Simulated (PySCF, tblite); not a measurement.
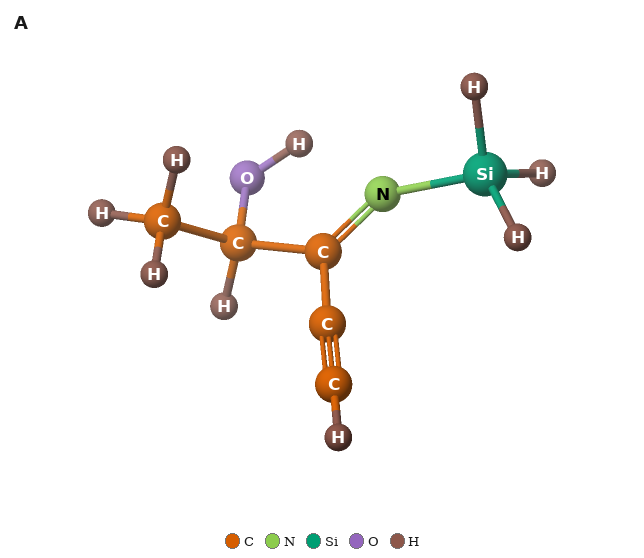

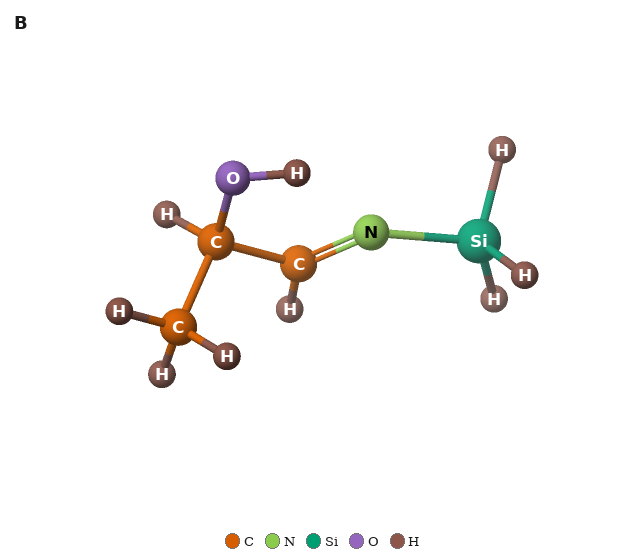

Two related species, optimised with GFN2-xTB; properties computed with PySCF 2.14.0. Both: charge 0, singlet.

What are A and B?

A is C5H9NOSi (C#C/C(=N\[SiH3])[C@@H](C)O), B is C3H9NOSi (C[C@@H](O)/C=N/[SiH3]).

Compare them. With PBE0/pcSseg-1: dipole moment (D), HOMO–LUMO gap (eV), HOMO energy (Kohn–Sham orbital) (eV), shielding of Si (ppm), Hirshfeld charge of Si (e), IAO charge of Si (e). With CAM-B3LYP/def2-SVPD: lowest vertical singlet excitation (eV), mean static polarisability (bohr³). With GFN2-xTB: mean Si–H length (Å), mean Si–N length (Å).

| quantity | A | B |
| --- | --- | --- |
| dipole moment (D) | 3.11 | 2.59 |
| HOMO–LUMO gap (eV) | 5.80 | 6.67 |
| HOMO energy (Kohn–Sham orbital) (eV) | −7.64 | −7.46 |
| shielding of Si (ppm) | 410.0 | 405.1 |
| Hirshfeld charge of Si (e) | 0.35 | 0.35 |
| IAO charge of Si (e) | 0.75 | 0.76 |
| lowest vertical singlet excitation (eV) | 4.18 | 4.60 |
| mean static polarisability (bohr³) | 98.1 | 77.6 |
| mean Si–H length (Å) | 1.463 | 1.463 |
| mean Si–N length (Å) | 1.717 | 1.721 |

Each is one conformer, and GFN2-xTB frequency runs at these geometries show minima.

The geometry is semi-empirical. Around Si such bond lengths and angles can be off by a tenth of an ångström or more and by several degrees, and values that hang on the shape move with them.

Wall time of the runs with 15 to 17 atoms in the input: PBE0/pcSseg-1 NMR shielding in PySCF (2 runs), 42 to 71 s each; TDDFT CAM-B3LYP/def2-SVPD in PySCF (2 runs), 66 s to 2.1 min each. They ran on one thread of Arm Neoverse N1. The hosts were shared, so the times are rough.
